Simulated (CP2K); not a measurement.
# NEXAFS of fluoroethylene carbonate from linear-response TDDFT, part 3 of 3

Wanted: line positions and strengths at the C K edge of fluoroethylene carbonate.

CP2K 2026.2; core excitations of fluoroethylene carbonate by linear-response TDDFT with core-valence separation.

So far. Step 6 (Another basis, C K edge): Against PBEh(45%) in aug-cc-pVDZ, the leading lines move by -0.20 eV (C2, to 286.91), -0.26 eV (C3, to 284.91) and -0.23 eV (C5, to 284.94); the strength of C2's goes from 0.0681 to 0.0771. Step 7 (Full TDDFT, C K edge): Against PBEh(45%) in aug-cc-pVDZ, the leading lines move by -0.01 eV (C2, to 287.10), 0.00 eV (C3, to 285.17) and 0.00 eV (C5, to 285.17).

## (8) Scalar relativity, C K edge

Level of this step: core excitations by linear-response TDDFT with core-valence separation, all-electron GAPW, PBEh(45%) (CP2K).

Changed: relativity from none to ZORA.

run.inp

```
&GLOBAL
  PROJECT mol
  RUN_TYPE ENERGY
  PRINT_LEVEL LOW
  PREFERRED_DIAG_LIBRARY SCALAPACK
&END GLOBAL
&FORCE_EVAL
  &DFT
    BASIS_SET_FILE_NAME EMSL_BASIS_SETS
    POTENTIAL_FILE_NAME POTENTIAL
    AUTO_BASIS RI_XAS MEDIUM
    CHARGE 0
    &MGRID
      CUTOFF 300
      REL_CUTOFF 50
      NGRIDS 5
    &END MGRID
    &QS
      METHOD GAPW
    &END QS
    &POISSON
      PERIODIC NONE
      PSOLVER WAVELET
    &END POISSON
    &SCF
      SCF_GUESS ATOMIC
      EPS_SCF 1.0E-07
      MAX_SCF 60
    &END SCF
    &RELATIVISTIC
      METHOD ZORA
      ZORA_TYPE MP
      TRANSFORMATION ATOM
    &END RELATIVISTIC
    &XC
      &XC_FUNCTIONAL
        &HYB_GGA_XC_PBEH
          _BETA 0.45
        &END HYB_GGA_XC_PBEH
      &END XC_FUNCTIONAL
      &HF
        FRACTION 0.45
        &MEMORY
          MAX_MEMORY 3600
        &END MEMORY
      &END HF
    &END XC
    &XAS_TDP
      &DONOR_STATES
        DEFINE_EXCITED BY_INDEX
        ATOM_LIST 2 3 5
        STATE_TYPES 1s 1s 1s
        N_SEARCH 7
        LOCALIZE
      &END DONOR_STATES
      TAMM_DANCOFF T
      N_EXCITED 30
      GRID C 150 200
      &KERNEL
        RI_REGION 3
        &XC_FUNCTIONAL
          &HYB_GGA_XC_PBEH
            _BETA 0.45
          &END HYB_GGA_XC_PBEH
        &END XC_FUNCTIONAL
        &EXACT_EXCHANGE
          FRACTION 0.45
        &END EXACT_EXCHANGE
      &END KERNEL
    &END XAS_TDP
    &LOCALIZE
    &END LOCALIZE
  &END DFT
  &SUBSYS
    &CELL
      ABC 13 13 13
      PERIODIC NONE
    &END CELL
    &TOPOLOGY
      &CENTER_COORDINATES
      &END CENTER_COORDINATES
    &END TOPOLOGY
    &COORD
      F    -1.136066    1.174984   -1.060594
      C    -0.581248    0.762982    0.160665
      C    -0.624768   -0.756849    0.243516
      O     0.636653   -1.141284   -0.348794
      C     1.472815   -0.060477   -0.344932
      O     2.613026   -0.066870   -0.706824
      O     0.800206    1.063495    0.158791
      H    -1.075339    1.322414    0.962362
      H    -1.441964   -1.183612   -0.346168
      H    -0.663317   -1.114784    1.281977
    &END COORD
    &KIND F
      BASIS_SET aug-cc-pVDZ
      POTENTIAL ALL
    &END KIND
    &KIND C
      BASIS_SET aug-cc-pVDZ
      POTENTIAL ALL
    &END KIND
    &KIND O
      BASIS_SET aug-cc-pVDZ
      POTENTIAL ALL
    &END KIND
    &KIND H
      BASIS_SET aug-cc-pVDZ
      POTENTIAL ALL
    &END KIND
  &END SUBSYS
&END FORCE_EVAL
```

Run with:

```
OMP_NUM_THREADS=2 cp2k.psmp -i run.inp -o run.out
```

Numbers of over 12 decimals in the logs are rounded to 6 here.

The program printed:

```text
 [... SCF ...]
 Total energy:                                              -441.647259
 [...]
  # Start of calculations for donor state of type 1s for atom   3 of kind C
    The following localized MO(s) have been associated with the donor state(s)
    based on the overlap with the components of a minimal STO basis:
                                             Spin   MO index     overlap(sum)
                                                1          7          0.98951
[...]
Mulliken population analysis retricted to the associated MO(s) yields:
                                                  Spin  MO index     charge
                                                     1         6      0.988
    Calculations done:
    First singlet XAS excitation energy (eV):                287.402841
  !===========================================================================!
  !     End of TDDFPT driven X-rays absorption spectroscopy calculations      !
  !===========================================================================!
 ENERGY| Total FORCE_EVAL ( QS ) energy [hartree]           -441.647259
```

Elapsed: 86 s, on 2 threads of Arm Neoverse V1, shared host; peak memory 1.9 GiB; 2.5 min of CPU time.

Against PBEh(45%) in aug-cc-pVDZ, the leading lines move by +0.29 eV (C2, to 287.40), +0.30 eV (C3, to 285.47) and +0.28 eV (C5, to 285.45).

## (9) A changed run, C K edge

In this try the input is made faulty on purpose, to show what that does.

run.inp

```
&GLOBAL
  PROJECT mol
  RUN_TYPE ENERGY
  PRINT_LEVEL LOW
  PREFERRED_DIAG_LIBRARY SCALAPACK
&END GLOBAL
&FORCE_EVAL
  &DFT
    BASIS_SET_FILE_NAME EMSL_BASIS_SETS
    POTENTIAL_FILE_NAME POTENTIAL
    AUTO_BASIS RI_XAS MEDIUM
    CHARGE 0
    &MGRID
      CUTOFF 300
      REL_CUTOFF 50
      NGRIDS 5
    &END MGRID
    &QS
      METHOD GAPW
    &END QS
    &POISSON
      PERIODIC NONE
      PSOLVER WAVELET
    &END POISSON
    &SCF
      SCF_GUESS RESTART
      EPS_SCF 1.0E-07
      MAX_SCF 60
    &END SCF
    &XC
      &XC_FUNCTIONAL
        &HYB_GGA_XC_PBEH
          _BETA 0.45
        &END HYB_GGA_XC_PBEH
      &END XC_FUNCTIONAL
      &HF
        FRACTION 0.45
        &MEMORY
          MAX_MEMORY 3600
        &END MEMORY
      &END HF
    &END XC
    &XAS_TDP
      &DONOR_STATES
        DEFINE_EXCITED BY_INDEX
        ATOM_LIST 2 3 5
        STATE_TYPES 1s 1s 1s
        N_SEARCH 7
        LOCALIZE
      &END DONOR_STATES
      TAMM_DANCOFF T
      N_EXCITED 30
      GRID C 150 200
      &KERNEL
        RI_REGION 3
        &XC_FUNCTIONAL
          &HYB_GGA_XC_PBEH
            _BETA 0.45
          &END HYB_GGA_XC_PBEH
        &END XC_FUNCTIONAL
      &END KERNEL
    &END XAS_TDP
    &LOCALIZE
    &END LOCALIZE
  &END DFT
  &SUBSYS
    &CELL
      ABC 13 13 13
      PERIODIC NONE
    &END CELL
    &TOPOLOGY
      &CENTER_COORDINATES
      &END CENTER_COORDINATES
    &END TOPOLOGY
    &COORD
      F    -1.136066    1.174984   -1.060594
      C    -0.581248    0.762982    0.160665
      C    -0.624768   -0.756849    0.243516
      O     0.636653   -1.141284   -0.348794
      C     1.472815   -0.060477   -0.344932
      O     2.613026   -0.066870   -0.706824
      O     0.800206    1.063495    0.158791
      H    -1.075339    1.322414    0.962362
      H    -1.441964   -1.183612   -0.346168
      H    -0.663317   -1.114784    1.281977
    &END COORD
    &KIND F
      BASIS_SET aug-cc-pVDZ
      POTENTIAL ALL
    &END KIND
    &KIND C
      BASIS_SET aug-cc-pVDZ
      POTENTIAL ALL
    &END KIND
    &KIND O
      BASIS_SET aug-cc-pVDZ
      POTENTIAL ALL
    &END KIND
    &KIND H
      BASIS_SET aug-cc-pVDZ
      POTENTIAL ALL
    &END KIND
  &END SUBSYS
&END FORCE_EVAL
```

The program printed:

```text
 [... SCF ...]
 Total energy:                                              -441.257337
 [...]
  # Start of calculations for donor state of type 1s for atom   3 of kind C
    The following localized MO(s) have been associated with the donor state(s)
    based on the overlap with the components of a minimal STO basis:
                                             Spin   MO index     overlap(sum)
                                                1          7          0.99364
[...]
Mulliken population analysis retricted to the associated MO(s) yields:
                                                  Spin  MO index     charge
                                                     1         6      0.994
    Calculations done:
    First singlet XAS excitation energy (eV):                290.820838
  !===========================================================================!
  !     End of TDDFPT driven X-rays absorption spectroscopy calculations      !
  !===========================================================================!
 ENERGY| Total FORCE_EVAL ( QS ) energy [hartree]           -441.257337
```

Wall time 33 s (2 threads); peak memory 1.9 GiB.

The input has a fault: exact exchange is left out of the kernel though the ground state has it. Against PBEh(45%) in aug-cc-pVDZ, the leading lines move by +4.37 eV (C3, to 289.54) and +8.08 eV (C5, to 293.25); the strength of C3's goes from 0.0465 to 0.0016, so the two may not be the same state. For C2 the rule picks another line of the list in the two runs, so no shift is given. The next line of C3 over the strength cut lies 2.39 eV higher, against 0.89.

Exact exchange in the kernel carries most of the electron–hole attraction. Without it the lines fall back towards bare orbital-energy differences, higher up and mixed.

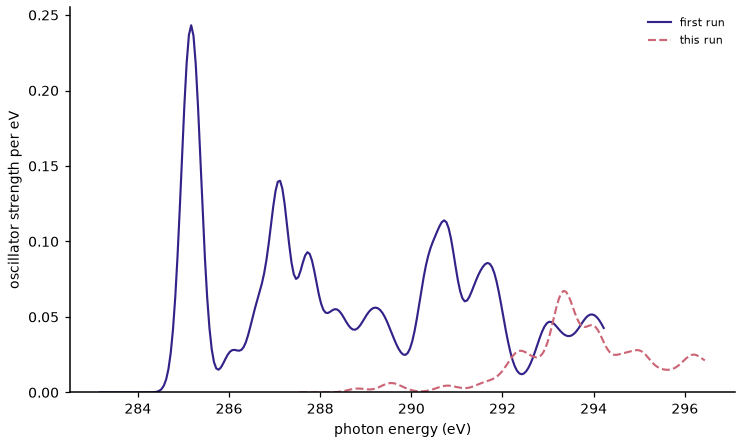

This run beside the first.

## (10) The C K edge level by level

```tsv
level	exact exchange (%)	C2 (eV)	C3 (eV)	C5 (eV)
PBE0	25	281.43	279.40	280.30
PBEh(45%)	45	287.11	285.17	285.17
PBEh(45%) + GW2X	45	293.71	291.66	291.92
```

Leading lines.

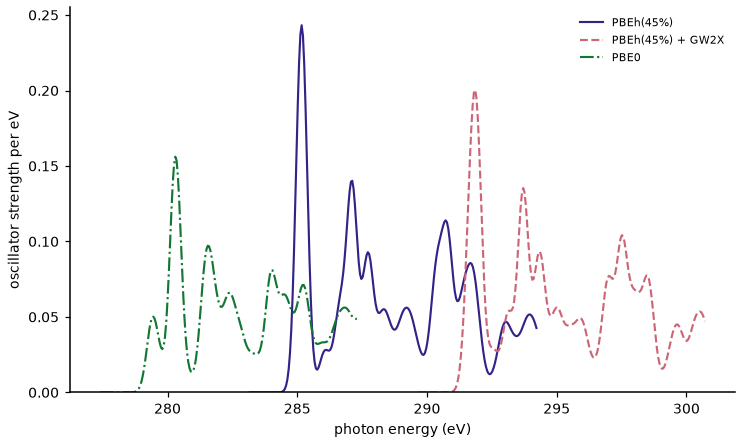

The spectrum at each level.

## (11) Summary of results

```json
{"C 1s ionisation energy, PBEh(45%) + GW2X": "C2 297.44, C3 295.30 and C5 298.36 eV", "C K edge, leading lines, PBEh(45%) + GW2X": "C2 293.71 eV, C3 291.66 eV and C5 291.92 eV"}
```

**Reading.** ZORA raises the C K line by 0.29 eV in this basis. At the C K edge the leading line of C2 moves from 281.4 eV (PBE0) to 287.1 eV (PBEh(45%)); with GW2X it lies at 293.7 eV (PBEh(45%)). At PBEh(45%) + GW2X the leading lines run from C3 (bonded to C, O and 2 H) to C2 (bonded to C, F, O and H) over 2.05 eV. Lines are vertical, at one geometry, with no vibrational structure. GW2X ionisation energies and lines can be off by 1 to 2 eV either way, and a good line position may hide errors that cancel. These values hold no scalar relativity, about 0.1 eV for C 1s. Rydberg lines, and the discretised continuum above threshold, depend on the basis and the box.

[Banner, clock and machine lines of the logs are left out without a mark of their own.]

[Logs are printed without paths, hosts, clocks, repeated set-up lines and the standing remarks that a program may print on its own settings, such as how far it seeks lower states.]

[Hosts, paths, dates, database ids (printed as entryN), source tags and the programs' standing remarks are cut or masked in the printed files.]
